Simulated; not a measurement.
# NaMgI3 (built on the sites of a database entry of CsMgF3): following an unstable mode, part 3 of 3

Aim: this structure of NaMgI3 (built on the sites of a database entry of CsMgF3) is to be tested for unstable modes, and one is followed downhill.

DFT r2SCAN, scalar-relativistic, plane waves, PAW.

So far. Step 5 (Energy along the mode, all amplitudes (two of the runs …): The lowest of the steps tried is the last one, at 0.6 Å, 16.5 meV/atom below the parent; the bottom of the well need not coincide with a step. Step 7 (The new phase in its own primitive cell): The largest force component left is 0.37 meV/Å and the pressure is 0.002 GPa, within the tolerances set. The cell now holds 40.36 Å³/atom. The relaxed cell has a = 5.882, c = 5.832 Å (conventional setting).

The structure was built from a prototype and need not be the compound's stable phase.

### 8. Modes of the new phase

A relaxed structure may still be a saddle point, so its zone-centre modes are computed. The response to a homogeneous field gives the Born charges and the dielectric tensor.

The input, input.yaml:

```yaml
crystal:
  lattice:
    - [5.8822385516, 0.0, 0.0]
    - [0.0, 5.8822385516, 0.0]
    - [0.0, 0.0, 5.8318389526]
  atoms:
    - { symbol: Na, position: [0.0, 0.0, 0.7756818944] }
    - { symbol: Mg, position: [0.5, 0.5, 0.516738652] }
    - { symbol: I, position: [0.0, 0.5, 0.5450758164] }
    - { symbol: I, position: [0.5, 0.5, 0.0300073377] }
    - { symbol: I, position: [0.5, 0.0, 0.5450758164] }
kpoints:
  mp_grid: { grid: [4, 4, 4] }
hamiltonian:
  xc: r2scan
scf:
  occupations: { method: fixed }
output:
  eigenvalues: true
phonons:
  method: dfpt
  dielectric: true
  rigid_motions: translations
```

The run is started by

```console
$ dft run input.yaml --threads 8 --pin off --max-ram 14336MiB --backend cpu --events-out ev --progress --plain --runs-dir out
```

Numbers of over 12 decimals in the logs are rounded to 6 here.

Log:

```text
[...]
Crystal: 5 atoms, lattice volume = 201.786 Å³
Basis set: ecut = 500 eV, 5113 PW (Γ), exchange–correlation on 360×360×360 points (512 copies of the dense FFT grid, shifted against one another)
Bands: 42, of which v1, the nominal top of the filled ones, is band 35 counted from 1 (34 counted from 0)
Symmetry: 8 space group operations
k-points: 36 of 64 (irreducible under 1 space group operation, time reversal used)
[...]
SCF iter   1: F=—  HF=-26004.846786 eV  |F-HF|=—  |Δ(HF+E_count)|=         —  Δρ=4.36e-3  dr2=3.05e-2  dr2_τ=2.29e-3  ethr=1.77e-3  ⟨swp⟩=6.1  Hψ=5195  notcnv=0  defer=152
[...]
SCF iter  10: F=-26004.873425 eV  HF=-26004.873425 eV  |F-HF|=4.37e-11  |Δ(HF+E_count)|=  6.15e-10  Δρ=9.36e-8  dr2=2.91e-11  dr2_τ=6.70e-13  ethr=1.00e-12  ⟨swp⟩=19.3  Hψ=11715  notcnv=0
SCF 1 converged in 10 iterations: F = -26004.873425 eV  dr2 = 2.91e-11
[...]
── the response to a field inside a basis, on 4×4×4 k-points: an SCF that follows is theirs, and a resumed run solves both again ──
Bands: 36, of which v1, the nominal top of the filled ones, is band 35 counted from 1 (34 counted from 0)
k-points: 6 of 64 (time reversal used)
[...]
Eigensolver: Dense (6 Hₖ)
SCF iter   1: F=—  HF=-26004.746915 eV  |F-HF|=—  |Δ(HF+E_count)|=         —  Δρ=2.01e-4  dr2=2.43e-5  dr2_τ=1.90e-5  ethr=1.00e-1
[...]
SCF iter   4: F=-26004.746982 eV  HF=-26004.746982 eV  |F-HF|=3.50e-8  |Δ(HF+E_count)|=   3.34e-7  Δρ=3.72e-6  dr2=6.37e-8  dr2_τ=1.00e-9  ethr=1.40e-9
SCF 1 converged in 4 iterations: F = -26004.746982 eV  dr2 = 6.37e-8
[...]
WARN: field response: ε∞ stands inside a basis, on 4×4×4 points; the force constants stand on the 4×4×4 k-mesh, whose period is 12.06 times the interband length at k = (0.0000, 0.0000, 0.0000), direct gap 2.172 eV, under 14: take them and everything formed from them as unconverged, and compare with a denser kpoints.mp_grid
SCF converged after 10 iterations
Free energy (F): -26004.873425 eV
[...]
Internal energy: -26004.873425 eV  (E = F + TS)
E sigma→0 (E₀):  -26004.873425 eV
Fermi energy:    2.927859 eV
[...]
--- Band table (eV; the first three rows and the last of 36) ---
  k-point 0: bands = [... 31 lower, 1.8646, 2.2307, 2.4271, 2.4271, 4.5991, 6.5027, 8.5630, 8.6912, ... 3 higher]
  k-point 1: bands = [... 31 lower, 1.7102, 1.7758, 2.1611, 2.1611, 5.4811, 7.0316, 8.6517, 8.6798, ... 3 higher]
  k-point 2: bands = [... 31 lower, 1.7686, 1.7686, 1.8563, 1.8563, 6.7167, 7.6963, 8.0670, 8.8195, ... 3 higher]
  k-point 35: bands = [... 31 lower, 1.8290, 2.3352, 2.9279, 2.9279, 6.8163, 7.7583, 7.7583, 7.9778, ... 3 higher]
[...]
k mesh reduced under 1 symmetry operation, with k and −k counted as one. Each operation leaves every solved perturbation unchanged. A smaller set is not considered because the functional reads the kinetic-energy density
  ASR residual: 1.433e-4 → 0.000e0 eV/Å²; symmetrization residual: 2.079e-5 eV/Å²
  ASR residual per site (eV/Å²): 1.43e-4 1.40e-4 1.24e-4 7.43e-5 1.24e-4
[...]
ε∞ (high-frequency dielectric tensor):
        3.380342     0.000000    -0.000000
        0.000000     3.380342     0.000000
       -0.000000     0.000000     3.345099
  ε⁰ (static dielectric tensor: ions relaxed, cell fixed):
       20.534729     0.000000     0.000000
        0.000000    20.534729    -0.000000
        0.000000    -0.000000    11.032430
  ε⁰ − ε∞ (ionic part):
       17.154387     0.000000     0.000000
        0.000000    17.154387    -0.000000
        0.000000    -0.000000     7.687330
  softest optical mode at Γ: 21.23 cm⁻¹; the repairs (sum rule, projections) moved no ω² at Γ by more than (2.32 cm⁻¹)²
  Born effective charges Z* (e; rows j = field, columns β = displacement):
    site 0:
         1.33460    0.00000   -0.00000
         0.00000    1.33460    0.00000
        -0.00000    0.00000    0.92354
    site 1:
         2.63440    0.00000   -0.00000
         0.00000    2.63440    0.00000
         0.00000    0.00000    2.74768
    site 2:
        -2.28638    0.00000   -0.00000
         0.00000   -0.96807    0.00000
        -0.00000    0.00000   -0.56107
    site 3:
        -0.71456    0.00000   -0.00000
         0.00000   -0.71456    0.00000
         0.00000    0.00000   -2.54907
    site 4:
        -0.96807    0.00000    0.00000
         0.00000   -2.28638    0.00000
         0.00000    0.00000   -0.56107
  Z* charge neutrality: 1.262e-2 e pre-enforcement
  solved inside a basis spanned on kpoints, on 4×4×4 k-points, its susceptibility summed on 8×8×8: ε∞ is read to err by 9.9e-3, Z* by 2.5e-2 e (field_mesh: kpoints solves on kpoints); Z* is corrected for what the basis lacks
  optical modes at Γ without the LO–TO term, one row a degenerate level:
      ω (cm⁻¹)  modes    IR ((D/Å)²/amu)
         21.23      2             0.7506
         40.23      1             0.0000
         56.88      1             0.5053
         61.50      2             1.5037
         81.64      1             1.6207
        101.83      2             6.1147
        134.96      2            10.8083
        148.09      1             7.1921
  optical modes at Γ + LO–TO along q̂ = [1.0000, 0.0000, 0.0000]:
      ω (cm⁻¹)  modes    IR ((D/Å)²/amu)
         21.23      1             0.3753
         27.65      1             0.0259
         40.23      1             0.0000
         56.88      1             0.5053
         61.50      1             0.7518
         66.67      1             0.0553
         81.64      1             1.6207
        101.83      1             3.0574
[...]
optical modes at Γ + LO–TO along q̂ = [0.0000, 1.0000, 0.0000]:
      ω (cm⁻¹)  modes    IR ((D/Å)²/amu)
[...]
113.48      1             0.1488
        134.96      1             5.4041
        148.09      1             7.1921
        211.45      1             9.3587
  optical modes at Γ + LO–TO along q̂ = [0.0000, 0.0000, 1.0000]:
      ω (cm⁻¹)  modes    IR ((D/Å)²/amu)
         21.23      2             0.7506
         40.23      1             0.0000
         60.34      1             0.0306
         61.50      2             1.5037
         93.63      1             0.2356
        101.83      2             6.1147
        134.96      2            10.8083
        221.06      1             9.0518
```

Run time: 5.1 min. Hardware: 8 threads of Arm Neoverse V2, shared host; peak memory 11 GiB; 39 min of CPU time.

This step gave:

* sum-rule residual before enforcement: 1.43e-4 eV/Å²
* miss of the charge sum rule: 0.01262 e
* estimated error of the dielectric tensor: 0.009865
* estimated error of the Born charges: 0.02530 e
* point group: 4mm
* highest optical mode at the zone centre (no LO-TO term): 148.1 cm⁻¹
* lowest optical zone-centre mode: 21.23 cm⁻¹
* mean high-frequency dielectric constant: 3.369
* largest Born charge (third of the trace): 2.672 e
* mean static dielectric constant: 17.37
* top of the zone-centre spectrum with the field: 221.1 cm⁻¹

Without the LO-TO term. Patterns of degenerate modes are one choice out of their space. Modes at Γ, with each element's share of the kinetic energy:

| mode | frequency (cm⁻¹) | symmetry | Na % | Mg % | I % |
| --- | --- | --- | --- | --- | --- |
| 1 | 0.0 | acoustic | 5 | 6 | 89 |
| 2 | 0.0 | acoustic | 5 | 6 | 89 |
| 3 | 0.0 | acoustic | 5 | 6 | 89 |
| 4 | 21.2 | E | 11 | 0 | 88 |
| 5 | 21.2 | E | 11 | 0 | 88 |
| 6 | 40.2 | B1 | 0 | 0 | 100 |
| 7 | 56.9 | A1 | 5 | 28 | 67 |
| 8 | 61.5 | E | 4 | 32 | 64 |
| 9 | 61.5 | E | 4 | 32 | 64 |
| 10 | 81.6 | A1 | 89 | 1 | 10 |
| 11 | 101.8 | E | 78 | 2 | 20 |
| 12 | 101.8 | E | 78 | 2 | 20 |
| 13 | 135.0 | E | 1 | 60 | 39 |
| 14 | 135.0 | E | 1 | 60 | 39 |
| 15 | 148.1 | A1 | 0 | 65 | 35 |

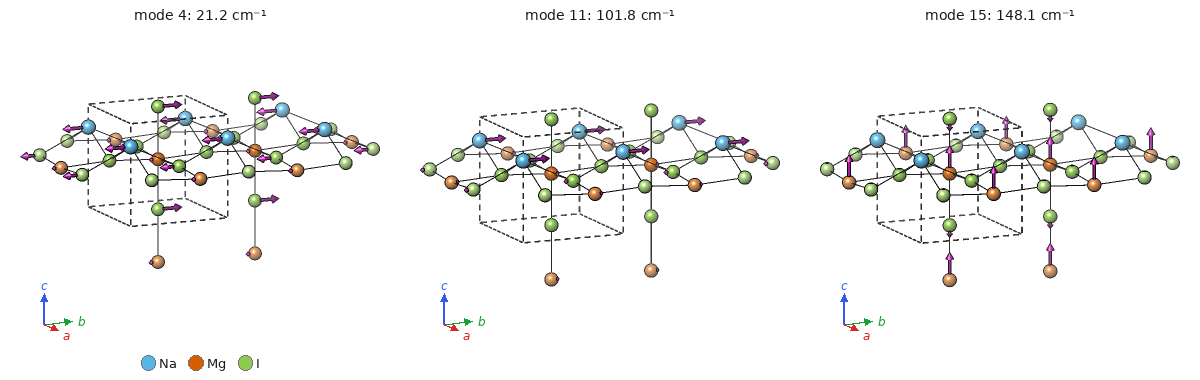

Displacement patterns of modes 4, 11 and 15 at Γ; arrows are exaggerated. 1×2×1 cells are drawn. Some periodic images of atoms are drawn too.

Optical modes at the zone centre, without and with the macroscopic field of the longitudinal modes; each column is sorted by frequency, so a row need not hold one and the same mode. Modes with and without the field, by row:

| rank among optical modes | no field (cm⁻¹) | q along (1, 0, 0) (cm⁻¹) | q along (0, 0, 1) (cm⁻¹) |
| --- | --- | --- | --- |
| 1 | 21.2 | 21.2 | 21.2 |
| 2 | 21.2 | 27.6 | 21.2 |
| 3 | 40.2 | 40.2 | 40.2 |
| 4 | 56.9 | 56.9 | 60.3 |
| 5 | 61.5 | 61.5 | 61.5 |
| 6 | 61.5 | 66.7 | 61.5 |
| 7 | 81.6 | 81.6 | 93.6 |
| 8 | 101.8 | 101.8 | 101.8 |
| 9 | 101.8 | 113.5 | 101.8 |
| 10 | 135 | 135 | 135 |
| 11 | 135 | 148.1 | 135 |
| 12 | 148.1 | 211.4 | 221.1 |

Born charge (rows field, columns displacement) (e), principal values of the symmetric part by kind of site:

| atom | atoms with these values | low | middle | high | mean |
| --- | --- | --- | --- | --- | --- |
| Na1 | 1 | 0.92 | 1.33 | 1.33 | 1.20 |
| Mg2 | 1 | 2.63 | 2.63 | 2.75 | 2.67 |
| I3 | 2 | -2.29 | -0.97 | -0.56 | -1.27 |
| I4 | 1 | -2.55 | -0.71 | -0.71 | -1.33 |

In full for Mg2:

```
2.63 0.00 0.00
0.00 2.63 0.00
0.00 0.00 2.75
```

High-frequency dielectric tensor:

```
3.38 0.00 0.00
0.00 3.38 0.00
0.00 0.00 3.35
```

Static dielectric tensor (ions relaxed, fixed cell):

```
20.53  0.00  0.00
 0.00 20.53  0.00
 0.00  0.00 11.03
```

Transverse modes. Infrared lines, with heights relative to the strongest:

| position (cm⁻¹) | label | relative intensity |
| --- | --- | --- |
| 21 | E | 6.9 |
| 40 | B1 | 0.0 |
| 57 | A1 | 4.7 |
| 62 | E | 14 |
| 82 | A1 | 15 |
| 102 | E | 57 |
| 135 | E | 100 |
| 148 | A1 | 67 |

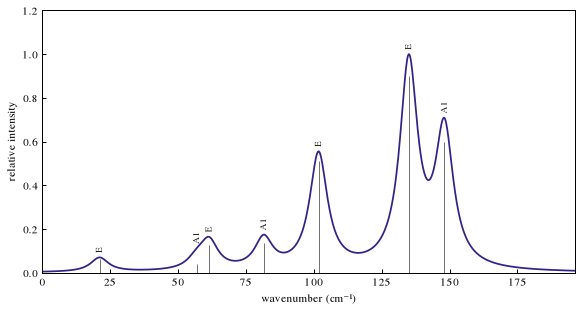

The infrared spectrum, broadened with Lorentzians of width 8 cm⁻¹; bars mark the lines.

Before it was imposed, the acoustic sum rule was missed by 1.4e-4 eV/Å² and the charge sum rule by 0.013 e. Small misses are needed for a sound result but don't prove that mesh and cutoff are converged. The lowest optical mode is real, 21.2 cm⁻¹.

The log warns of the k mesh: “the force constants stand on the 4×4×4 k-mesh, whose period is 12.06 times the interband length at k = (0.0000, 0.0000, 0.0000), direct gap 2.172 eV, under 14: take them and everything formed from them as unconverged”.

### 9. Results

| Item | Value |
| --- | --- |
| unstable mode of the parent | q = (0, 0, 0), 76i cm⁻¹ |
| depth at the lowest point sampled | 16.5 meV/atom |
| largest atomic shift at that point | 0.6 Å |
| space group reached (within 0.01 Å) | P4mm |
| energy gained over the parent (first relaxation, on the mesh of the frozen mode) | 44.3 meV/atom |
| volume per atom, phase reached | 40.4 Å³ |
| gap on the k-mesh, phase reached | 1.67 eV |
| lowest optical zone-centre mode, phase reached | 21.2 cm⁻¹ |
| highest optical mode at the zone centre (no LO-TO term), phase reached | 148 cm⁻¹ |

What this shows: Along this mode the structure falls into P4mm, 44.3 meV/atom below the parent. At the parent's cell the well is 16.55 meV/atom deep on the steps tried, with its lowest point at a shift of 0.6 Å. That is the last step tried, so the steps alone don't bracket the bottom of the well. Relaxing atoms and cell changes the gain by +27.77 meV/atom against the lowest step (energies at zero smearing). Most of the total comes from this relaxation. The new phase has no imaginary mode at the zone centre of its cell; other wavevectors were not checked. Of the 6 patterns followed to their end from this parent, this one ends 84.0 meV/atom above the lowest, Imma. Each path keeps the symmetry of its pattern, so a lower phase may lie along a pattern not tried. With the field response the log warns that the k mesh is coarse for the force constants too, so the frequencies may not be converged. Spin-orbit coupling is left out, which can matter for the heavy elements here. The starting cell was built on a prototype and not taken from a measurement, so the phase need not exist.

[Logs are printed without paths, hosts, clocks, repeated set-up lines and the standing remarks that a program may print on its own settings, such as how far it seeks lower states.]

[Hosts, paths, dates, database ids (printed as entryN), source tags and the programs' standing remarks are cut or masked in the printed files.]
